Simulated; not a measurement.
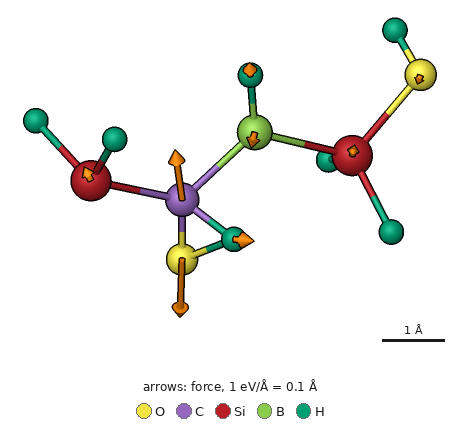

Starting geometry of CH7BO2Si2 with the computed forces as orange arrows. The picture is a ball-and-stick view, seen from a free direction.

The run was meant to prepare an end point of a later path (hydrogen shift) calculation, from a guessed geometry; whether the relaxed structure still is that end point isn't judged here.

The calculation used RKS PBE0-D4/def2-SVP. Set-up: no spin polarisation; force threshold 0.02 eV/Å; at most 50 steps.

### What follows when this structure is relaxed?

It isn't relaxed: the largest force vector, on an O atom, is 12.84 eV/Å. The final displacements have little in common with the starting forces (cosine between the two patterns 0.08). The energy falls by 133.1 kcal/mol in 31 accepted moves (32 points after the start). The largest force component goes from 12 to 0.019 eV/Å. The line search rejected the trial step at point 16 of the run, counted from 0. The atom that moves furthest after the best rigid fit is an H atom (1.74 Å). Largest moves by element: H 1.74 Å, Si 1.01 Å, O 0.94 Å, B 0.89 Å, C 0.72 Å. Near-neighbour distances that change, for instance: H–O 1.287 → 3.240 Å, H–Si 3.138 → 1.665 Å, C–H 1.090 → 2.375 Å, B–Si 2.954 → 2.278 Å. New bonds form: B–H (1.79 → 1.21 Å), H–Si (3.14 → 1.66 Å). Bonds break: C–H (1.09 → 2.38 Å). Bond angles that change, for instance: Si–C–B 118.3° → 79.5°, O–C–Si 116.8° → 138.2°, C–Si–H 108.0° → 127.2°.

Cost: the PBE0-D4/def2-SVP relaxation behind this (13 atoms in its input) took 2.1 min of wall time on 2 threads of Intel Xeon at 2.6 GHz (Ice Lake), with a peak memory of 0.33 GiB. Command: `dft run input.yaml --threads 2 --pin off --max-ram 3072MiB --backend cpu --events-out ev --progress --plain --runs-dir out`. The host was shared with other jobs. The program was a development build.
